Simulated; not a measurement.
# Run report: NiSi2, single-point calculation

NiSi2 (3 atoms in the cell), computed with DFT, PBE, PAW with the program's default frozen-core files, scalar-relativistic, no spin polarisation.

Its volume is 0.80 times that of the source entry. It belongs to a series of runs on one base structure; here: volume scaled by 0.8, to set the pressure. Figures and captions count atoms from 1; the log counts them from 0 in places.

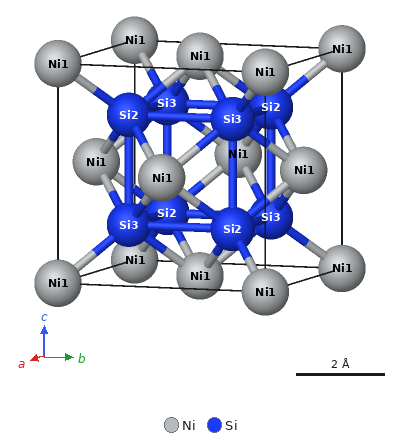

Fig. 1: The structure as given in the input (ball-and-stick view of the cell 4 times as large as that of the calculation, set on its symmetry axes, seen slightly off an axis; atoms are numbered from 1 in the order of the input). An atom can appear more than once, as a periodic image.

### Input file
```yaml
crystal:
  lattice:
    - [0.0, 2.5272167572, 2.5272167572]
    - [2.5272167572, 0.0, 2.5272167572]
    - [2.5272167572, 2.5272167572, 0.0]
  atoms:
    - { symbol: Ni, position: [0.0, 0.0, 0.0] }
    - { symbol: Si, position: [0.25, 0.25, 0.25] }
    - { symbol: Si, position: [0.75, 0.75, 0.75] }
kpoints:
  mp_grid: { grid: [11, 11, 11] }
scf:
  occupations: { method: fermi_dirac, width: 0.1 }
hamiltonian:
  xc: pbe
  pseudopotentials: { kind: paw }
output:
  forces: true
  stress: true
  eigenvalues: true
```

Machine: 2 threads of Intel Xeon @ 2.50GHz (Skylake/Cascade Lake), 32 GiB of memory available, shared host.

Launch command:
```bash
dft run input.yaml --threads 2 --pin off --max-ram 5120MiB --backend cpu --events-out ev --progress --plain --runs-dir out
```

### Log
```
Engine: dft, x86_64-unknown-linux-gnu
Pseudopotentials: kind: paw
Pseudopotential: Ni, paw, valence charge 18, recommended cutoff 420 eV (normal), Ni.paw
Pseudopotential: Si, paw, valence charge 4, recommended cutoff 420 eV (normal), Si.paw
Functional definition: PBE
  parameter kappa = 0.804
  parameter beta = 0.06672455060314922
  exchange = pbe_x(kappa = kappa, mu = beta*pi^2/3)
  correlation = pbe_c(beta = beta)
Crystal: 3 atoms, lattice volume = 32.282 Å³
Basis set: ecut = 420 eV, 609 PW (Γ), exchange–correlation on 48×48×48 points (8 copies of the dense FFT grid, shifted against one another)
Bands: 17, of which v1, the nominal top of the filled ones, is band 13 counted from 1 (12 counted from 0)
Symmetry: 48 space group operations
Space group: Fm-3m (ITA 225), of the structure as read, at distance tolerance 3.2e-5 Å
k-points: 56 of 1331
Non-local potential: Ni, projectors of the file, l = 0: 3, l = 1: 2, l = 2: 3, l = 3: 1
Non-local potential: Si, projectors of the file, l = 0: 2, l = 1: 2, l = 2: 2
PAW form: soft (Blöchl's): semilocal exchange-correlation on the pseudo side does not see the compensation charge
PAW one-centre angular grid: Ni, 590 points (default); XC on 64 Gauss nodes
PAW one-centre angular grid: Si, 110 points (default); XC on 64 Gauss nodes
Initial density: superposition of atomic densities (neutral atoms: chi_scale 0, normalization atom), corrected by the library's trained network
Initial wavefunctions: pseudopotential atomic-orbital guess
Functional: x = pbe(κ = 0.804, μ = 0.2195149727645171), c = pbe(β = 0.06672455060314922)
SCF iter   1: F=—  HF=-7111.303827 eV  |F-HF|=—  |Δ(HF+E_count)|=         —  Δρ=8.50e-3  dr2=1.52e-2  ethr=1.77e-3  ⟨swp⟩=5.0  Hψ=4834  notcnv=0
preconditioner: auto → Kerker (q_TF=auto, 2.632 Å⁻¹)  [metal: Δε(μ)=0.095 eV  Ē_g=9.794 eV  σ=0.100 eV  W_gap=0.22  n_scr=14 (ndim 8)  ℏωp=27.7 eV  f_vac=0.000  D(μ)=0.77/eV (n_scr^D=0)]
SCF iter   2: F=—  HF=-7111.302469 eV  |F-HF|=—  |Δ(HF+E_count)|=   1.36e-3  Δρ=2.99e-3  dr2=2.68e-3  ethr=5.85e-5  ⟨swp⟩=1.6  Hψ=1579  notcnv=0
SCF iter   3: F=—  HF=-7111.302300 eV  |F-HF|=—  |Δ(HF+E_count)|=   1.68e-4  Δρ=1.19e-3  dr2=5.54e-4  ethr=1.03e-5  ⟨swp⟩=1.0  Hψ=953  notcnv=0
SCF iter   4: F=—  HF=-7111.302372 eV  |F-HF|=—  |Δ(HF+E_count)|=   7.18e-5  Δρ=6.20e-4  dr2=1.27e-4  ethr=2.13e-6  ⟨swp⟩=2.4  Hψ=1441  notcnv=0
SCF iter   5: F=—  HF=-7111.302386 eV  |F-HF|=—  |Δ(HF+E_count)|=   1.40e-5  Δρ=1.51e-4  dr2=5.31e-6  ethr=4.89e-7  ⟨swp⟩=2.4  Hψ=1331  notcnv=0
SCF iter   6: F=—  HF=-7111.302398 eV  |F-HF|=—  |Δ(HF+E_count)|=   1.20e-5  Δρ=2.81e-5  dr2=1.97e-7  ethr=2.04e-8  ⟨swp⟩=2.1  Hψ=1201  notcnv=0
SCF iter   7: F=-7111.302398 eV  HF=-7111.302398 eV  |F-HF|=6.41e-9  |Δ(HF+E_count)|=   9.60e-8  Δρ=6.83e-6  dr2=1.32e-8  ethr=3.85e-10  ⟨swp⟩=5.1  Hψ=4301  notcnv=0
SCF 1 converged in 7 iterations: F = -7111.302398 eV  dr2 = 1.32e-8
  greatest PAW one-centre occupation: 1.000 electrons in one spin orbital (limit 2), on the Ni atom at site 0 (counted from 0), in its partial waves of l = 1
```

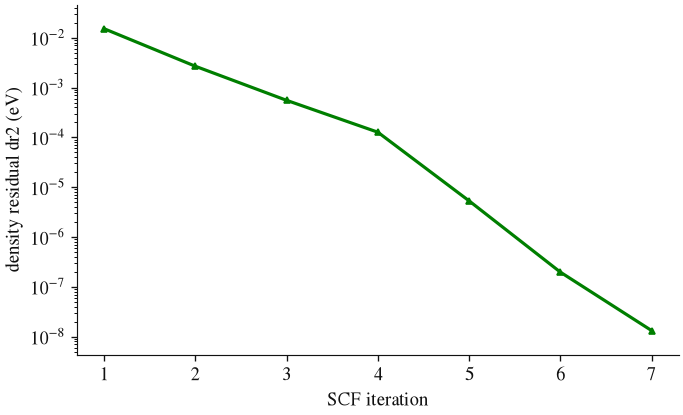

Fig. 2: Convergence of the self-consistent field: density residual dr2 against the SCF iteration. The residual falls at every step.

```
SCF converged after 7 iterations
Free energy (F): -7111.302398 eV
Harris-Foulkes:  -7111.302398 eV  (|F-HF|=6.41e-9)
Internal energy: -7111.277106 eV  (E = F + TS)
E sigma→0 (E₀):  -7111.289752 eV
Entropy (-TS):   -0.025292 eV (-8.431 meV/atom)
Fermi energy:    17.406568 eV
--- Per-component energies (eV) ---
  E_band       = -272.329424
  E_kinetic    = 386.436193
  E_local      = -4633.694553  (includes V_loc(G=0)·N_el)
  E_nonlocal   = 678.834364
  E_hartree    = 2016.112028
  E_xc         = -205.887401
  E_vxc        = -217.282255  (∫ρ·V_xc dr)
  E_paw        = -2649.402140  (= ΣΔE_a)
  E_vpaw       = -518.837976  (= ΣTr[D̂ρ^β])
  E_aug_tail   = 0.000466  (compensation charges beyond the density's cutoff)
  E_ewald      = -2703.676063
  E_smearing   = -0.025292  (= −TS)
  E_closure    = 0.000000  (closes the sum)
  Σ components = -7111.302398   (vs F -7111.302398, Δ=0.00e0)
--- Forces (eV/Å), atoms counted from 1 ---
  atom   1  Ni    -0.00000000     0.00000000     0.00000000
  atom   2  Si    -0.00000000     0.00000000     0.00000000
  atom   3  Si    -0.00000000     0.00000000    -0.00000000
  max |Σ_I F_I| component: 1.02e-16 eV/Å
--- Stress (GPa, compression-positive) ---
       54.574722      -0.000000       0.000000
       -0.000000      54.574722      -0.000000
        0.000000       0.000000      54.574722
  P = ⅓ Tr σ = 54.5747 GPa (545.747 kbar)
--- Band table (eV; the first three rows and the last of 56) ---
  k-point 0: bands = ["-88.4696", "-48.8840", "-48.8840", "-48.8840", "1.2274", "10.4794", "10.4794", "10.4794", "12.3755", "12.3755", "18.6496", "18.9932", "18.9932", "18.9932", "19.1868", "19.1868", "19.1868"]
  k-point 1: bands = ["-88.4696", "-48.8843", "-48.8841", "-48.8841", "1.3701", "10.2819", "10.5255", "10.5255", "12.3467", "12.3467", "16.9150", "18.1739", "18.1739", "18.8430", "20.1076", "20.1076", "21.1569"]
  k-point 2: bands = ["-88.4697", "-48.8849", "-48.8842", "-48.8842", "1.7948", "9.6910", "10.6454", "10.6454", "12.2942", "12.2942", "15.0319", "17.3308", "17.3308", "19.1268", "20.3329", "20.3329", "21.6389"]
  k-point 55: bands = ["-88.4699", "-48.8860", "-48.8858", "-48.8849", "6.9164", "6.9400", "8.5136", "9.2792", "12.1763", "12.1775", "12.5197", "12.9482", "13.9362", "19.1589", "20.3397", "21.6294", "23.0114"]
```

### Results in brief

- outcome: converged
- space group (tolerance 0.01 Å): Fm-3m (225)
- electrons treated: 26
- free energy: −7111.3024 eV
- Fermi energy: 17.407 eV
- pressure: 54.57 GPa
- largest force (length of the vector): under 0.001 eV/Å
- wall time: 1.4 s (CPU time 2.5 s)
- peak memory: 0.38 GiB

### Notes

The run has no spin polarisation, so a magnetic state may lie lower. The cell is under a pressure of 55 GPa at this level, so it is not at its equilibrium volume.
